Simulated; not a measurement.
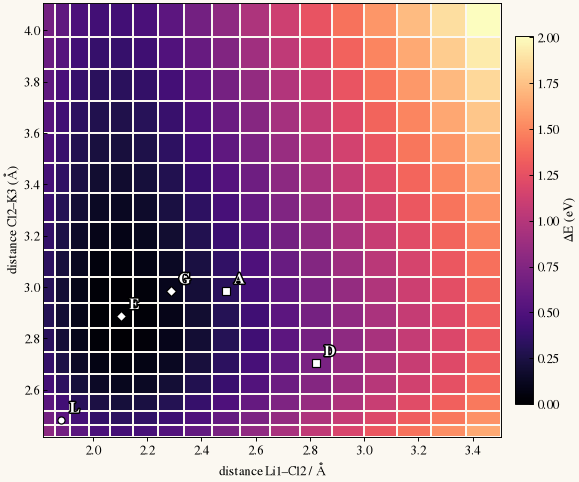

The system Li⁺ + ClK. First axis: distance Li1–Cl2. Second axis: distance Cl2–K3. Nothing is relaxed (the angle Li1–Cl2–K3 is fixed at 180 degrees). The grid has 17 × 17 points. Energies: eV, counted from the lowest grid point. The D4 coefficients can switch as the alkali atoms part, which puts small steps into the map. Computed with an electronic-structure code, RKS PBE0-D4/def2-TZVPD.

The picture shows one coloured cell a grid point, lettered points.

Rank the lettered points by energy, lowest first.

Answer. E (0.00 eV), G (0.11 eV), A (0.32 eV), L (0.56 eV), D (0.71 eV).

Time and hardware: the run behind this (3 atoms in its input) took 14 min of wall time on one thread of Arm Neoverse V2. The host was shared, and the program was a development build.
